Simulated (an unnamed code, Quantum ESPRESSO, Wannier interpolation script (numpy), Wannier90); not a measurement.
# free-standing square Fe monolayer, spacing 2.52 A: intrinsic Hall effects, part 2 of 2

Wanted: a Wannier model of free-standing square Fe monolayer, spacing 2.52 A with spin–orbit coupling, checked against the run, and its Hall response.

Quantum ESPRESSO and Wannier90; PBE, plane waves, spinors with spin–orbit coupling; Wannier interpolation.

So far. Step 2 (Self-consistent run): The run ends ferromagnetic, in the typed pattern.

**7. Check of the interpolation**

Level of this step: PBE plane-wave DFT on spinors with spin-orbit coupling, PseudoDojo norm-conserving fully relativistic potentials; Wannier interpolation (Wannier90).

Before any sum the model is held against the path.

Contents of w.win:

```
(the same file with)
geninterp = true
```

Command:

```console
> OMP_NUM_THREADS=1 postw90.x w > geninterp.out
```

Log:

```text
[excerpt: banners, tables of k-points and intermediate centres left out]
                                    SYSTEM
                                    ------
                              Lattice Vectors (Ang)
                    a_1     2.520000   0.000000   0.000000
                    a_2     0.000000   2.520000   0.000000
                    a_3     0.000000   0.000000  14.000000
                   Unit Cell Volume:      88.90560  (Ang^3)
                        Reciprocal-Space Vectors (Ang^-1)
                    b_1     2.493328   0.000000   0.000000
                    b_2     0.000000   2.493328   0.000000
                    b_3     0.000000   0.000000   0.448799
 *----------------------------------------------------------------------------*
 |   Site       Fractional Coordinate          Cartesian Coordinate (Ang)     |
 +----------------------------------------------------------------------------+
 | fe   1   0.00000   0.00000   0.50000   |    0.00000   0.00000   7.00000    |
 *----------------------------------------------------------------------------*
 *-------------------------------- POSTW90 -----------------------------------*
 |  Number of Wannier Functions               :                18             |
 |  Number of electrons per state             :                 1             |
 |  Scissor shift applied to conduction bands :             0.000             |
 |  Number of valence bands                   :       not defined             |
 |  Fermi energy (eV)                         :             0.000             |
 |  Output verbosity (1=low, 5=high)          :                 1             |
 |  Timing Level (1=low, 5=high)              :                 1             |
 |  Optimisation (0=memory, 3=speed)          :                 3             |
[... cut ...]
 *----------------------------------------------------------------------------*
 *----------------------------------------------------------------------------*
 *------------------------Generic Band Interpolation--------------------------*
 |  Compute Properties at given k-points      :                 T             |
 |  Calculate band gradients                  :                 F             |
 |  Write data into a single file             :                 T             |
 *----------------------------------------------------------------------------*
 *---------------------------------- K-MESH ----------------------------------*
 +----------------------------------------------------------------------------+
 |                    Distance to Nearest-Neighbour Shells                    |
 |                    ------------------------------------                    |
 |          Shell             Distance (Ang^-1)          Multiplicity         |
 |          -----             -----------------          ------------         |
 +----------------------------------------------------------------------------+
 | The b-vectors are chosen automatically                                     |
 | The following shells are used:                       1,  2                 |
 +----------------------------------------------------------------------------+
 |                        Shell   # Nearest-Neighbours                        |
 |                        -----   --------------------                        |
 |                          1               2                                 |
 |                          2               4                                 |
 +----------------------------------------------------------------------------+
 | Completeness relation is fully satisfied [Eq. (B1), PRB 56, 12847 (1997)]  |
 +----------------------------------------------------------------------------+
 |                  b_k Vectors (Ang^-1) and Weights (Ang^2)                  |
 |                  ----------------------------------------                  |
 |            No.         b_k(x)      b_k(y)      b_k(z)        w_b           |
 |            ---        --------------------------------     --------        |
 +----------------------------------------------------------------------------+
 |                           b_k Directions (Ang^-1)                          |
 |                           -----------------------                          |
 |            No.           x           y           z                         |
 |            ---        --------------------------------                     |
 +----------------------------------------------------------------------------+
 Reading restart information from file w.chk :
 written on   at 21:54:04 ... done
 *---------------------------------------------------------------------------*
 |                      Generic Band Interpolation routines                  |
 *---------------------------------------------------------------------------*
 |                                All done.                                  |
 *---------------------------------------------------------------------------*
 All done: postw90 exiting
```

Hardware: 1 MPI rank of Arm Neoverse V2, shared host.

Wannier model against the run's bands. Electronic bands along the path, in eV, zero at the Fermi level; # counts the bands kept:

| point | #5 | #6 | #7 | #8 | #9 | #10 | #11 | #12 |
| --- | --- | --- | --- | --- | --- | --- | --- | --- |
| Γ | -1.86 | -1.80 | -1.31 | -1.30 | 0.00 | 0.10 | 0.43 | 1.33 |
| X | -1.71 | -1.37 | -0.85 | 1.11 | 1.35 | 1.49 | 1.52 | 1.62 |
| M | -1.53 | -0.39 | -0.16 | -0.10 | 1.63 | 2.67 | 6.97 | 7.12 |
| Γ | -1.86 | -1.80 | -1.31 | -1.30 | 0.00 | 0.10 | 0.43 | 1.33 |

The same for DFT:

| point | #5 | #6 | #7 | #8 | #9 | #10 | #11 | #12 |
| --- | --- | --- | --- | --- | --- | --- | --- | --- |
| Γ | -1.86 | -1.80 | -1.31 | -1.30 | 0.00 | 0.10 | 0.43 | 1.33 |
| X | -1.71 | -1.36 | -0.91 | 0.79 | 0.91 | 1.11 | 1.30 | 1.52 |
| M | -1.64 | -0.36 | -0.17 | -0.11 | 1.63 | 2.70 | 6.05 | 6.19 |
| Γ | -1.86 | -1.80 | -1.31 | -1.30 | 0.00 | 0.10 | 0.43 | 1.33 |

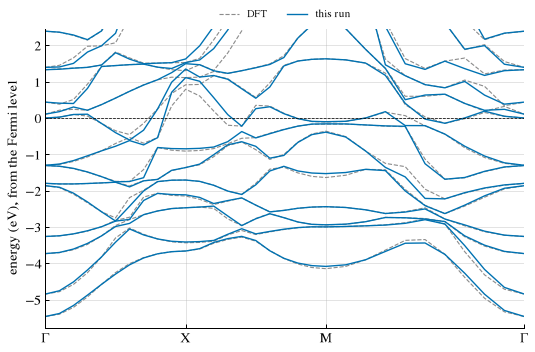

Electronic bands along the path; dashed: DFT.

This step gave:

* miss along the path near the Fermi energy, r.m.s.: 0.0764 eV
* miss along the path near the Fermi energy, largest: 0.4052 eV

**8. Hall conductivity by postw90**

postw90 sums the same curvature point by point at zero temperature, here on a coarse mesh as a check of size and sign.

Contents of w.win:

```
(the same file with)
berry = true
berry_task = ahc
berry_kmesh = 60 60 1
berry_curv_adpt_kmesh = 3
berry_curv_adpt_kmesh_thresh = 200
fermi_energy_min = -2.0628
fermi_energy_max = -0.0628
fermi_energy_step = 0.1
```

Command:

```console
> OMP_NUM_THREADS=1 mpirun -n 2 postw90.x w > ahc.out
```

Log:

```text
[excerpt: banners, tables of k-points and intermediate centres left out]
                                    SYSTEM
                                    ------
                              Lattice Vectors (Ang)
                    a_1     2.520000   0.000000   0.000000
                    a_2     0.000000   2.520000   0.000000
                    a_3     0.000000   0.000000  14.000000
                   Unit Cell Volume:      88.90560  (Ang^3)
                        Reciprocal-Space Vectors (Ang^-1)
                    b_1     2.493328   0.000000   0.000000
                    b_2     0.000000   2.493328   0.000000
                    b_3     0.000000   0.000000   0.448799
 *----------------------------------------------------------------------------*
 |   Site       Fractional Coordinate          Cartesian Coordinate (Ang)     |
 +----------------------------------------------------------------------------+
 | fe   1   0.00000   0.00000   0.50000   |    0.00000   0.00000   7.00000    |
 *----------------------------------------------------------------------------*
 *-------------------------------- POSTW90 -----------------------------------*
 |  Number of Wannier Functions               :                18             |
 |  Number of electrons per state             :                 1             |
 |  Scissor shift applied to conduction bands :             0.000             |
 |  Number of valence bands                   :       not defined             |
 |  Fermi energy     :      21 steps from   -2.063 to   -0.063 eV             |
 |  Output verbosity (1=low, 5=high)          :                 1             |
 |  Timing Level (1=low, 5=high)              :                 1             |
 |  Optimisation (0=memory, 3=speed)          :                 3             |
[... cut ...]
 ==========     0.0001    -0.0006  -315.1514
 Fermi energy (ev):   -1.0628
  Points triggering refinement:    0( 0.00%)
 AHC (S/cm)       x          y          z
 ==========     0.0000    -0.0005   -99.2525
 Fermi energy (ev):   -0.9628
  Points triggering refinement:    0( 0.00%)
 AHC (S/cm)       x          y          z
 ==========     0.0000    -0.0005   -60.8489
 Fermi energy (ev):   -0.8628
  Points triggering refinement:    0( 0.00%)
 AHC (S/cm)       x          y          z
 ==========     0.0000    -0.0004   -44.3705
 Fermi energy (ev):   -0.7628
  Points triggering refinement:    0( 0.00%)
 AHC (S/cm)       x          y          z
 ==========    -0.0003     0.0003   -26.8717
 Fermi energy (ev):   -0.6628
  Points triggering refinement:    8( 0.22%)
 AHC (S/cm)       x          y          z
 ==========    -0.0008     0.0007   -25.9818
 Fermi energy (ev):   -0.5628
  Points triggering refinement:    0( 0.00%)
 AHC (S/cm)       x          y          z
 ==========    -0.0002     0.0001   -27.3431
 Fermi energy (ev):   -0.4628
  Points triggering refinement:    0( 0.00%)
 AHC (S/cm)       x          y          z
 ==========    -0.0001    -0.0001   -24.8735
 Fermi energy (ev):   -0.3628
  Points triggering refinement:    0( 0.00%)
 AHC (S/cm)       x          y          z
 ==========    -0.0001    -0.0000   -21.0531
 Fermi energy (ev):   -0.2628
  Points triggering refinement:    0( 0.00%)
 AHC (S/cm)       x          y          z
 ==========    -0.0001    -0.0001   -19.6352
 Fermi energy (ev):   -0.1628
  Points triggering refinement:    0( 0.00%)
 AHC (S/cm)       x          y          z
 ==========    -0.0000    -0.0001   -16.7835
 Fermi energy (ev):   -0.0628
  Points triggering refinement:    0( 0.00%)
 AHC (S/cm)       x          y          z
 ==========    -0.0001    -0.0001   -36.1956
 All done: postw90 exiting
```

T = 0 K, mesh [60, 60, 1]. Table of anomalous Hall conductivity, xy by shift of the Fermi energy, zero at the Fermi energy typed for the model:

| shift of the Fermi energy (eV) | anomalous Hall conductivity, xy (e²/h) |
| --- | --- |
| -1.000 | -0.137 |
| -0.900 | -0.135 |
| -0.800 | -0.107 |
| -0.700 | -0.179 |
| -0.600 | -0.253 |
| -0.500 | -0.344 |
| -0.400 | -0.746 |
| -0.300 | -1.64 |
| -0.200 | -0.974 |
| -0.100 | -1.14 |
| 0.000 | -0.359 |
| 0.100 | -0.22 |
| 0.200 | -0.16 |
| 0.300 | -0.097 |
| 0.400 | -0.094 |
| 0.500 | -0.099 |
| 0.600 | -0.09 |
| 0.700 | -0.076 |
| 0.800 | -0.071 |
| 0.900 | -0.061 |
| 1.000 | -0.131 |

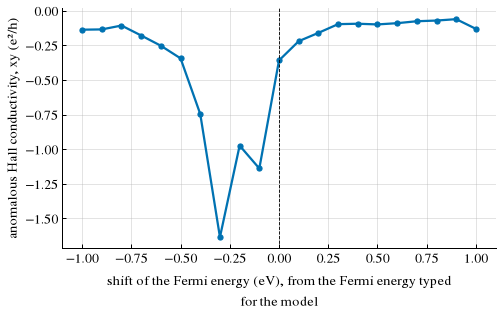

Anomalous Hall conductivity, xy against shift of the Fermi energy.

The scan is centred on the Fermi energy typed for the model. At zero temperature and on this coarse mesh it is a rough check.

**9. Sums over the zone**

Now the model is summed over the zone. Several meshes show the convergence; the finer ones use the symmetry of the state to skip equivalent points.

A script takes Wannier90's subspace and gauge as they are, with no iterations of its own, and reads the exact spin matrices. Pairs of states closer than 0.02 eV are damped in the spin and orbital sums (the key broadening serves the optics alone). Meshes are rounded to multiples of the Wannier mesh, and the results are averaged over the point group, which imposes its zeros and equalities. The cell holds 14.0 Å along the normal, vacuum included. Logs give S/cm of that cell; tables and results give the sheet's conductance, and components with a current or field along the normal have no meaning. The axis is that of the majority spin, which the programs print as a positive magnetization.

Contents of berry.in:

```
seed = w
model = wannier90
reduce_mesh = true
fermi_energy = -1.06280
temperature = 200
threads = 2
electrons = 8
moments = 0.000 -0.000 3.074
meshes = 65 65 1  140 140 1  210 210 1
outer_window = -6.73 27.01
frozen_window = -6.73 1.94
broadening = 0.1
plane = -0.5 -0.5 -0.0  1 0 0  0 1 0
plane_points = 61
node_window = 0.2
node_mesh = 14
```

Command:

```console
> python berry.py berry.in
```

Log:

```text
Wannier interpolation of Berry-phase quantities

 bands 81, functions 18, k-points 25 (5 5 1), neighbours 6
 states in the outer window: 55 to 79; frozen: 10 to 14
 subspace: Omega_I = 15.7436 A^2 [...]; least singular value of the projections 2.03e-01; [...]; share on the trial orbitals 0.9658
 total spread 20.5009 A^2
   n      centre (A)                     spread (A^2)
   1    0.0000    0.0000    8.0164     1.5107
   2    0.0000   -0.0001    8.0713     1.4273
   3    0.0000    0.0000    5.9836     1.5107
   4    0.0000   -0.0001    5.9287     1.4273
   5    0.0001    0.0000    7.0003     2.2269
   6   -0.0001    0.0000    7.0003     2.3351
[...]
sums are averaged over 16 operations of the point group (8 with time reversal)
 Fermi level of the model for 8 electrons at 200 K: -1.0845 eV (-22 meV from the typed one)
 model ready after 1 s

 anomalous Hall conductivity at the Fermi level (S/cm)
   mesh            T = 0: yz          zx          xy    |  T: yz          zx          xy       seconds   points summed
   65   65    1          0.0         0.0      -119.4  |         0.0         0.0      -127.6       1.0      4225
  140  140    1          0.0         0.0      -116.0  |         0.0         0.0      -127.2       0.7      3000
  210  210    1          0.0         0.0      -118.8  |         0.0         0.0      -127.4       1.5      6325
 mesh 65 65 1: spin Hall z:xy x:yz y:zx     -53.9       0.5       1.0; orbital     498.5     -49.6      53.1; Nernst   0.000   0.000  -0.583
 mesh 140 140 1: spin Hall z:xy x:yz y:zx     -53.7       0.5       1.1; orbital     498.4     -49.8      53.1; Nernst   0.000   0.000  -0.578
 mesh 210 210 1: spin Hall z:xy x:yz y:zx     -53.9       0.5       1.1; orbital     498.5     -49.7      53.1; Nernst   0.000   0.000  -0.579
 largest part removed by the averaging on the shifted mesh 65 65 1 (noise of model and mesh): ahc 0, shc 0, ohc 1

 at the Fermi level, T = 200 K: states below 8.000, density of states 1.687 /eV a cell
 anomalous Nernst conductivity yz zx xy (A/(m K)):     0.000     0.000    -0.579
 plasma energies xx yy zz (eV):    4.000    4.000    0.000
 spin moment of the model (muB):    0.000    0.000    3.116
 orbital moment about the atoms (muB):   0.0000   0.0000   0.1096
 spin Hall conductivity ((hbar/e) S/cm); rows current, columns field
   x         0.0        0.0        0.0
             0.0        0.0        0.5
             0.0       -1.1        0.0
   y         0.0        0.0       -0.5
             0.0        0.0        0.0
             1.1        0.0        0.0
   z         0.0      -53.9        0.0
            53.9        0.0        0.0
             0.0        0.0        0.0
 orbital (atom-centred) Hall conductivity ((hbar/e) S/cm); rows current, columns field
   x         0.0        0.0        0.0
             0.0        0.0      -49.7
             0.0      -53.1        0.0
   y         0.0        0.0       49.7
             0.0        0.0        0.0
            53.1        0.0        0.0
   z         0.0      498.5        0.0
          -498.5        0.0        0.0
             0.0        0.0        0.0
[...]
curvature map on 61 x 61 points: largest |Omega| x y z (A^2)        0.0        0.0       10.0

 touching points of neighbouring bands within 0.2 eV: 8 found (0 s; the search isn't exhaustive)
    k (fractional)              lower band  E-EF (eV)  Chern number
   0.2171   0.3677   0.0000        8       0.125 line or unresolved
   0.3678   0.2170   0.0000        8       0.125 line or unresolved
  -0.1338   0.0230   0.0000        9       0.196 line or unresolved
   0.0232  -0.1338   0.0000        9       0.196 line or unresolved
  -0.2057   0.3699   0.0000        8       0.069 line or unresolved
   0.3699  -0.2056   0.0000        8       0.069 line or unresolved
   0.1341   0.0198   0.0000        9       0.195 line or unresolved
   0.0198   0.1341   0.0000        9       0.195 line or unresolved

 done after 5 s
```

The job ended after 5.2 s (2 threads; peak memory 0.13 GiB).

The model misses the run's bands near the Fermi energy by more than 50 meV r.m.s. or 400 meV, so its sums are not taken as properties.

This step gave:

```
least singular value of the projections            : 0.2030
miss along the path near the Fermi energy, r.m.s.  : 0.0764 eV
miss along the path near the Fermi energy, largest : 0.4052 eV
```

**10. Results**

* Hall conductivities: none obtained

What this shows: No Hall value is taken from this chain: the model missed its limits, as told above.

[Logs and program files are shortened in this print: banners, set-up blocks, solver, clock and traceback lines can be left out without a mark of their own.]

[Logs are printed without paths, hosts, clocks, repeated set-up lines and the standing remarks that a program may print on its own settings, such as how far it seeks lower states.]

[Hosts, paths, dates, database ids (printed as entryN), source tags and the programs' standing remarks are cut or masked in the printed files.]

[Where a cell is said to come from a database of computed structures, the database is the Materials Project.]

[Lattice constants of own cells that a recipe calls measured were typed without a cited source.]

[This study's Quantum ESPRESSO runs used version 7.5.]
